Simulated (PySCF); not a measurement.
# C₂H₄N₂O₂Si: NMR shifts at several levels of theory, part 2 of 2

PySCF 2.14.0. Atoms count from 0. Earlier steps stand in the parts before.

**8. Shielding tensors: HF/pcSseg-1**

The job: settings as JSON, then the geometry in Å.

```
{"job": {"kind": "nmr", "xc": "HF", "basis": "pcSseg-1", "pop": false}, "charge": 0, "multiplicity": 1}
O     -1.893754    -0.718538     1.275679
Si    -1.281983     0.245776     0.073054
C      0.579482    -0.084674     0.074887
N      1.550871     0.456141    -0.737780
C      2.620257    -0.114916    -0.293033
O      2.402842    -0.953968     0.713081
N      1.054595    -0.931104     0.952077
H     -1.219188    -1.232143     1.737900
H     -1.515542     1.690407     0.344485
H     -1.839265    -0.112114    -1.259351
H      3.649917     0.002556    -0.630740
```

Level: GIAO HF/pcSseg-1 NMR shielding, non-relativistic, gas phase.

The program printed:

```text
final grid: 100232 points
cycle   1  E = -625.3882294364  dE =  1.642e+00  |g| = 7.834e-01  |ddm| = 3.150e+00
cycle   2  E = -625.5061166736  dE = -1.179e-01  |g| = 4.161e-01  |ddm| = 7.721e-01
cycle   3  E = -625.5381622715  dE = -3.205e-02  |g| = 8.267e-02  |ddm| = 3.003e-01
cycle   4  E = -625.5401669693  dE = -2.005e-03  |g| = 2.559e-02  |ddm| = 1.066e-01
cycle   5  E = -625.5403780891  dE = -2.111e-04  |g| = 8.901e-03  |ddm| = 3.347e-02
cycle   6  E = -625.5404065004  dE = -2.841e-05  |g| = 3.638e-03  |ddm| = 1.083e-02
cycle   7  E = -625.5404153386  dE = -8.838e-06  |g| = 1.703e-03  |ddm| = 5.447e-03
cycle   8  E = -625.5404182143  dE = -2.876e-06  |g| = 6.648e-04  |ddm| = 3.713e-03
cycle   9  E = -625.5404186388  dE = -4.245e-07  |g| = 2.113e-04  |ddm| = 1.649e-03
cycle  10  E = -625.5404186709  dE = -3.211e-08  |g| = 1.020e-04  |ddm| = 3.994e-04
cycle  11  E = -625.5404186768  dE = -5.815e-09  |g| = 3.048e-05  |ddm| = 1.890e-04
cycle  12  E = -625.5404186774  dE = -6.156e-10  |g| = 1.359e-05  |ddm| = 5.924e-05
converged SCF energy = -625.5404186774

GIAO shielding tensors (ppm)
atom      isotropic    diamagn.    paramagn.     s11        s22        s33       span
  0 O      340.562     390.278     -49.716    318.384    328.742    374.561     56.178
  1 Si     429.324     874.699    -445.375    379.343    425.304    483.326    103.982
  2 C        8.609     256.610    -248.001   -106.900      5.603    127.125    234.025
  3 N       -8.264     326.441    -334.705   -198.615    -60.239    234.061    432.677
  4 C       12.527     253.906    -241.378    -84.031     13.797    107.815    191.846
  5 O      -64.908     399.866    -464.775   -212.014   -140.571    157.861    369.875
  6 N     -147.709     324.513    -472.222   -395.011   -130.947     82.831    477.842
  7 H       28.692      31.572      -2.880     17.688     24.903     43.483     25.795
  8 H       26.802      28.365      -1.562     23.453     25.239     31.715      8.262
  9 H       26.800      28.453      -1.653     23.437     25.239     31.724      8.287
 10 H       22.822      27.195      -4.374     19.825     23.732     24.908      5.083
```

Run time: 9 s. Hardware: 1 thread of Intel Xeon Platinum 8175M at 2.50GHz, shared host; peak memory 0.79 GiB.

This run: δ C2 182.2, C4 178.3, O5 398.2, O0 -7.2, H10 8.86, H8 4.88 ppm (means over like atoms).

**9. Nuclear shieldings: LC-wPBE/pcSseg-1**

Settings changed since step 8:

```diff
@@ -1,2 +1,2 @@
-{"job": {"kind": "nmr", "xc": "HF", "basis": "pcSseg-1", "pop": false}, "charge": 0, "multiplicity": 1}
+{"job": {"kind": "nmr", "xc": "LC-wPBE", "basis": "pcSseg-1", "pop": false}, "charge": 0, "multiplicity": 1}
 O     -1.893754    -0.718538     1.275679
```

Level: GIAO LC-wPBE/pcSseg-1 NMR shielding, non-relativistic, gas phase.

The program printed:

```text
coarse grid: 10576 points
cycle   1  E = -627.4749727866  dE =  1.440e+00  |g| = 8.885e-01  |ddm| = 3.141e+00
cycle   2  E = -627.4913555222  dE = -1.638e-02  |g| = 9.229e-01  |ddm| = 1.071e+00
cycle   3  E = -627.6329050447  dE = -1.415e-01  |g| = 8.353e-02  |ddm| = 5.614e-01
cycle   4  E = -627.6341151494  dE = -1.210e-03  |g| = 4.296e-02  |ddm| = 9.056e-02
cycle   5  E = -627.6344669628  dE = -3.518e-04  |g| = 1.943e-02  |ddm| = 4.162e-02
cycle   6  E = -627.6345487123  dE = -8.175e-05  |g| = 4.204e-03  |ddm| = 1.669e-02
cycle   7  E = -627.6345544083  dE = -5.696e-06  |g| = 1.609e-03  |ddm| = 5.985e-03
final grid: 100232 points
cycle   8  E = -627.7068912885  dE = -3.860e-05  |g| = 6.280e-03  |ddm| = 2.216e-02
cycle   9  E = -627.7068912910  dE = -2.535e-09  |g| = 6.258e-03  |ddm| = 6.382e-03
cycle  10  E = -627.7068979993  dE = -6.708e-06  |g| = 1.005e-03  |ddm| = 3.340e-03
cycle  11  E = -627.7068981565  dE = -1.573e-07  |g| = 2.704e-04  |ddm| = 6.557e-04
cycle  12  E = -627.7068981724  dE = -1.591e-08  |g| = 1.406e-04  |ddm| = 2.773e-04
cycle  13  E = -627.7068981771  dE = -4.645e-09  |g| = 2.916e-05  |ddm| = 1.272e-04
cycle  14  E = -627.7068981774  dE = -3.390e-10  |g| = 1.559e-05  |ddm| = 4.101e-05
converged SCF energy = -627.7068981774

GIAO shielding tensors (ppm)
atom      isotropic    diamagn.    paramagn.     s11        s22        s33       span
  0 O      339.364     389.038     -49.674    317.394    322.533    378.166     60.772
  1 Si     384.072     879.025    -494.953    321.914    375.611    454.692    132.778
  2 C       10.447     258.637    -248.190    -88.325      4.113    115.552    203.877
  3 N      -15.965     326.855    -342.820   -194.924    -75.689    222.717    417.641
  4 C       12.876     256.146    -243.269    -75.423     16.566     97.486    172.909
  5 O      -81.268     399.933    -481.201   -214.593   -160.305    131.094    345.688
  6 N     -137.161     327.068    -464.229   -349.031   -131.261     68.810    417.842
  7 H       28.995      31.932      -2.937     18.332     25.656     42.998     24.666
  8 H       26.076      28.370      -2.294     22.786     24.609     30.833      8.047
  9 H       26.074      28.457      -2.383     22.774     24.608     30.841      8.066
 10 H       22.761      27.664      -4.903     20.021     23.560     24.702      4.681
```

Run time: 41 s. Hardware: 1 thread of Intel Xeon Platinum 8175M at 2.50GHz, shared host; peak memory 0.82 GiB.

Key values: δ C2 178.1, C4 175.7, O5 420.0, O0 -0.6, H10 8.57, H8 5.25 ppm (means over like atoms).

**10. NMR shieldings: mPW1PW91/pcSseg-1**

Settings changed since step 9:

```diff
@@ -1,2 +1,2 @@
-{"job": {"kind": "nmr", "xc": "LC-wPBE", "basis": "pcSseg-1", "pop": false}, "charge": 0, "multiplicity": 1}
+{"job": {"kind": "nmr", "xc": "mPW1PW91", "basis": "pcSseg-1", "pop": false}, "charge": 0, "multiplicity": 1}
 O     -1.893754    -0.718538     1.275679
```

Method: GIAO mPW1PW91/pcSseg-1 NMR shielding, non-relativistic, gas phase.

The program printed:

```text
coarse grid: 10576 points
cycle   1  E = -627.7500759679  dE =  1.270e+00  |g| = 8.218e-01  |ddm| = 3.200e+00
cycle   2  E = -627.5694919559  dE =  1.806e-01  |g| = 1.277e+00  |ddm| = 1.569e+00
cycle   3  E = -627.8714514144  dE = -3.020e-01  |g| = 8.942e-02  |ddm| = 1.122e+00
cycle   4  E = -627.8722636911  dE = -8.123e-04  |g| = 6.003e-02  |ddm| = 9.994e-02
cycle   5  E = -627.8729820202  dE = -7.183e-04  |g| = 2.038e-02  |ddm| = 5.122e-02
cycle   6  E = -627.8730574432  dE = -7.542e-05  |g| = 7.297e-03  |ddm| = 1.510e-02
cycle   7  E = -627.8730676000  dE = -1.016e-05  |g| = 1.043e-03  |ddm| = 4.783e-03
cycle   8  E = -627.8730678035  dE = -2.035e-07  |g| = 5.182e-04  |ddm| = 1.150e-03
final grid: 100232 points
cycle   9  E = -627.9317688267  dE = -1.913e-05  |g| = 6.773e-03  |ddm| = 1.675e-02
cycle  10  E = -627.9317494002  dE =  1.943e-05  |g| = 1.234e-02  |ddm| = 1.069e-02
cycle  11  E = -627.9317765224  dE = -2.712e-05  |g| = 1.327e-03  |ddm| = 7.285e-03
cycle  12  E = -627.9317768941  dE = -3.718e-07  |g| = 3.069e-04  |ddm| = 1.055e-03
cycle  13  E = -627.9317769093  dE = -1.513e-08  |g| = 1.506e-04  |ddm| = 2.802e-04
cycle  14  E = -627.9317769138  dE = -4.576e-09  |g| = 4.319e-05  |ddm| = 1.241e-04
cycle  15  E = -627.9317769142  dE = -4.034e-10  |g| = 1.258e-05  |ddm| = 4.006e-05
converged SCF energy = -627.9317769142

GIAO shielding tensors (ppm)
atom      isotropic    diamagn.    paramagn.     s11        s22        s33       span
  0 O      331.439     388.592     -57.152    308.216    314.512    371.590     63.374
  1 Si     380.505     878.844    -498.339    318.860    373.558    449.097    130.237
  2 C       10.305     257.353    -247.048    -82.638      3.020    110.534    193.172
  3 N      -22.674     326.491    -349.166   -203.060    -79.616    214.654    417.714
  4 C       13.427     256.074    -242.647    -71.554     17.609     94.226    165.780
  5 O     -100.411     399.339    -499.750   -230.779   -185.378    114.923    345.702
  6 N     -144.077     326.604    -470.681   -359.952   -136.322     64.041    423.992
  7 H       29.044      31.733      -2.689     18.456     25.805     42.871     24.415
  8 H       25.934      28.243      -2.309     22.642     24.477     30.682      8.040
  9 H       25.935      28.335      -2.400     22.633     24.479     30.693      8.060
 10 H       22.685      27.679      -4.994     20.179     23.169     24.707      4.527
```

Wall time 19 s (1 thread of Intel Xeon Platinum 8175M at 2.50GHz, shared host); peak memory 0.76 GiB.

This run: δ C2 173.2, C4 170.1, O5 433.7, O0 1.9, H10 8.63, H8 5.38 ppm (means over like atoms).

**11. NMR shieldings: PBE0/6-31G**

Settings changed since step 10:

```diff
@@ -1,2 +1,2 @@
-{"job": {"kind": "nmr", "xc": "mPW1PW91", "basis": "pcSseg-1", "pop": false}, "charge": 0, "multiplicity": 1}
+{"job": {"kind": "nmr", "xc": "PBE0", "basis": "6-31G", "pop": true}, "charge": 0, "multiplicity": 1}
 O     -1.893754    -0.718538     1.275679
```

With the program's defaults for keys left out, this is: GIAO PBE0/6-31G NMR shielding, non-relativistic, gas phase.

The program printed:

```text
coarse grid: 10576 points
cycle   1  E = -627.2790122539  dE =  1.484e+00  |g| = 7.798e-01  |ddm| = 3.634e+00
cycle   2  E = -627.0710756899  dE =  2.079e-01  |g| = 1.297e+00  |ddm| = 2.041e+00
cycle   3  E = -627.4101923659  dE = -3.391e-01  |g| = 6.900e-02  |ddm| = 1.352e+00
cycle   4  E = -627.4097345740  dE =  4.578e-04  |g| = 8.509e-02  |ddm| = 1.593e-01
cycle   5  E = -627.4113991264  dE = -1.665e-03  |g| = 1.368e-02  |ddm| = 8.342e-02
cycle   6  E = -627.4114334789  dE = -3.435e-05  |g| = 5.962e-03  |ddm| = 1.555e-02
cycle   7  E = -627.4114409470  dE = -7.468e-06  |g| = 8.014e-04  |ddm| = 5.779e-03
final grid: 100232 points
cycle   8  E = -627.3429483046  dE = -6.120e-06  |g| = 9.685e-03  |ddm| = 1.746e-02
cycle   9  E = -627.3429042220  dE =  4.408e-05  |g| = 1.785e-02  |ddm| = 2.110e-02
cycle  10  E = -627.3429668227  dE = -6.260e-05  |g| = 1.910e-03  |ddm| = 1.439e-02
cycle  11  E = -627.3429676368  dE = -8.141e-07  |g| = 4.924e-04  |ddm| = 2.089e-03
cycle  12  E = -627.3429676901  dE = -5.328e-08  |g| = 1.207e-04  |ddm| = 5.357e-04
cycle  13  E = -627.3429676927  dE = -2.616e-09  |g| = 6.220e-05  |ddm| = 1.703e-04
cycle  14  E = -627.3429676936  dE = -9.245e-10  |g| = 8.775e-06  |ddm| = 6.770e-05
converged SCF energy = -627.3429676936

GIAO shielding tensors (ppm)
atom      isotropic    diamagn.    paramagn.     s11        s22        s33       span
  0 O      352.523     394.814     -42.292    302.843    324.554    430.172    127.329
  1 Si     445.011     879.024    -434.013    387.871    430.993    516.169    128.298
  2 C       35.415     253.971    -218.555    -47.777     26.617    127.406    175.184
  3 N        1.421     321.331    -319.910   -187.293    -44.568    236.124    423.418
  4 C       39.475     262.184    -222.709    -35.589     36.780    117.235    152.824
  5 O      -80.725     411.732    -492.456   -203.019   -173.355    134.199    337.218
  6 N     -110.233     320.841    -431.074   -317.140   -105.064     91.506    408.647
  7 H       31.475      29.060       2.415     20.406     28.048     45.971     25.566
  8 H       26.753      28.160      -1.407     22.800     24.921     32.538      9.738
  9 H       26.754      28.161      -1.407     22.794     24.925     32.542      9.748
 10 H       23.835      28.060      -4.225     22.807     23.252     25.445      2.638
```

Run time: 16 s. Hardware: 1 thread of Intel Xeon Platinum 8175M at 2.50GHz, shared host; peak memory 0.48 GiB.

Key values: δ C2 164.1, C4 160.1, O5 399.2, O0 -34.0, H10 8.78, H8 5.86 ppm (means over like atoms).

**12. Nuclear shieldings: PBE0/STO-3G**

Settings changed since step 11:

```diff
@@ -1,2 +1,2 @@
-{"job": {"kind": "nmr", "xc": "PBE0", "basis": "6-31G", "pop": true}, "charge": 0, "multiplicity": 1}
+{"job": {"kind": "nmr", "xc": "PBE0", "basis": "STO-3G", "pop": true}, "charge": 0, "multiplicity": 1}
 O     -1.893754    -0.718538     1.275679
```

Level: GIAO PBE0/STO-3G NMR shielding, non-relativistic, gas phase.

The program printed:

```text
coarse grid: 10576 points
cycle   1  E = -619.6361039752  dE =  1.483e+00  |g| = 7.005e-01  |ddm| = 4.777e+00
cycle   2  E = -619.5365092213  dE =  9.959e-02  |g| = 9.586e-01  |ddm| = 2.290e+00
cycle   3  E = -619.8092782603  dE = -2.728e-01  |g| = 7.590e-02  |ddm| = 1.339e+00
cycle   4  E = -619.8099519288  dE = -6.737e-04  |g| = 6.120e-02  |ddm| = 1.576e-01
cycle   5  E = -619.8110076486  dE = -1.056e-03  |g| = 7.900e-03  |ddm| = 7.357e-02
cycle   6  E = -619.8110211579  dE = -1.351e-05  |g| = 4.852e-03  |ddm| = 1.556e-02
cycle   7  E = -619.8110278703  dE = -6.712e-06  |g| = 1.124e-03  |ddm| = 6.679e-03
final grid: 100232 points
cycle   8  E = -619.7660326724  dE = -2.697e-06  |g| = 6.651e-03  |ddm| = 1.841e-02
cycle   9  E = -619.7660120082  dE =  2.066e-05  |g| = 1.077e-02  |ddm| = 2.037e-02
cycle  10  E = -619.7660450818  dE = -3.307e-05  |g| = 1.269e-03  |ddm| = 1.327e-02
cycle  11  E = -619.7660455634  dE = -4.816e-07  |g| = 1.952e-04  |ddm| = 1.700e-03
cycle  12  E = -619.7660455740  dE = -1.058e-08  |g| = 7.274e-05  |ddm| = 3.370e-04
cycle  13  E = -619.7660455756  dE = -1.586e-09  |g| = 1.449e-05  |ddm| = 1.053e-04
cycle  14  E = -619.7660455756  dE = -6.332e-11  |g| = 8.220e-06  |ddm| = 3.185e-05
converged SCF energy = -619.7660455756

GIAO shielding tensors (ppm)
atom      isotropic    diamagn.    paramagn.     s11        s22        s33       span
  0 O      429.466     373.979      55.487    317.797    415.566    555.034    237.237
  1 Si     554.456     867.763    -313.306    514.413    517.595    631.361    116.948
  2 C      101.156     258.592    -157.436     25.564    103.735    174.170    148.606
  3 N       78.363     314.934    -236.571   -131.789     80.282    286.595    418.384
  4 C      103.756     260.008    -156.252     37.658    114.013    159.596    121.938
  5 O       59.135     378.296    -319.161    -66.897     17.716    226.586    293.483
  6 N        7.295     319.061    -311.766   -163.579     12.436    173.029    336.608
  7 H       34.746      29.869       4.878     24.146     31.817     48.275     24.129
  8 H       29.258      30.709      -1.451     25.150     26.696     35.928     10.778
  9 H       29.246      30.804      -1.558     25.131     26.693     35.916     10.785
 10 H       24.246      28.776      -4.530     23.830     23.955     24.953      1.122
```

It took 7.9 s on 1 thread of Intel Xeon Platinum 8175M at 2.50GHz, shared host; peak memory 0.4 GiB.

This run: δ C2 133.5, C4 130.9, O5 282.6, O0 -87.8, H10 8.36, H8 3.35 ppm (means over like atoms).

**13. Side by side: NMR shifts**

Shifts (ppm) of some atoms, chosen among heavy atoms and hydrogens apart, means over like atoms, with basis size and wall time:

```tsv
run	C2	H8	H7	O5	O0	N6	N3	functions	time
B97-D/pcSseg-1	164.8	5.41	2.12	425.6	5.3	391.2	277.0	146	37 s
OPBE/pcSseg-1	160.9	5.58	2.06	423.4	3.8	382.4	273.4	146	35 s
B97-2/pcSseg-1	169.6	5.32	2.24	425.7	1.1	398.9	279.6	146	19 s
PBE/pcSseg-1	168.3	5.66	1.99	439.7	8.3	402.4	287.9	146	35 s
BHandHLYP/pcSseg-1	178.6	5.13	2.55	429.1	0.8	419.1	289.0	146	18 s
HF/pcSseg-1	182.2	4.88	2.99	398.2	-7.2	413.4	274.0	146	9 s
LC-wPBE/pcSseg-1	178.1	5.25	2.33	420.0	-0.6	404.9	283.7	146	41 s
mPW1PW91/pcSseg-1	173.2	5.38	2.27	433.7	1.9	408.3	286.8	146	19 s
PBE0/6-31G	164.1	5.86	1.14	399.2	-34.0	370.9	259.3	75	16 s
PBE0/STO-3G	133.5	3.35	-2.14	282.6	-87.8	287.4	216.3	43	7.9 s
```

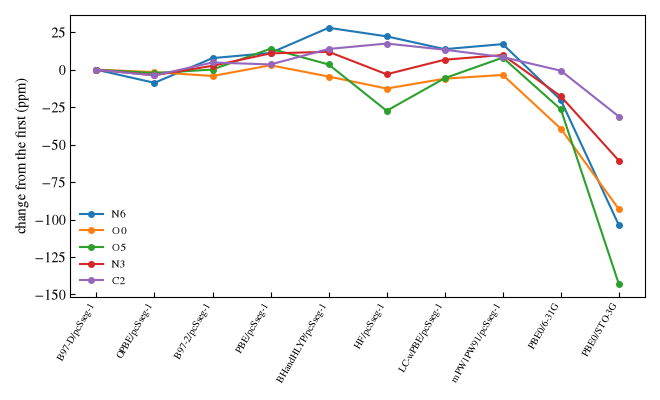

How five of the tabulated atoms move from run to run.

**14. Results**

This closing draws on all 2 parts.

```
                                                               quantity                                             value
                                                            point group                                                Cs
                                   rotational constants (main isotopes)                              6.22, 1.47, 1.21 GHz
                                ¹³C shifts against TMS (B97-D/pcSseg-1)                                  164.8, 161.5 ppm
¹H shifts against TMS (B97-D/pcSseg-1, means over atoms taken as alike)                              8.46, 5.41, 2.12 ppm
                                ¹⁷O shifts against H2O (B97-D/pcSseg-1)                                    425.6, 5.3 ppm
                               ²⁹Si shifts against TMS (B97-D/pcSseg-1)                                         -33.9 ppm
                                ¹⁵N shifts against NH3 (B97-D/pcSseg-1)                                  391.2, 277.0 ppm
                         range of the shift of N6 (minimal bases aside)                                370.9 to 419.1 ppm
                                          property runs in this session  10, of which 0 failed and 1 gave unsound results
```

What this shows: Single values in the summary come from the first sound run of each kind (B97-D/pcSseg-1), which need not be the best level. The start of the PBE0/def2-SVP relaxation was shaken at random by about 0.01 Å, so part of the energy gained, and of the first lengths quoted, undoes that. Relaxing lowered the energy by 0.204 eV in 8 steps; the close pair that moved most is Si1–H9, from 1.447 to 1.488 Å. No frequency check was run at this level, so the end point may be a saddle. The most deshielded hydrogen is H10 (hydrogen on an aromatic CH between two ring heteroatoms), at 8.46 ppm: aromatic region. NICS(1)zz of -30 ppm above the planar ring from C2 marks a diatropic (aromatic) ring current. Leaving out the minimal-basis runs, which are unusable for shieldings: In ppm, N6 moves most: its shift spreads over 48.2 ppm, from 370.9 (PBE0/6-31G) to 419.1 (BHandHLYP/pcSseg-1).
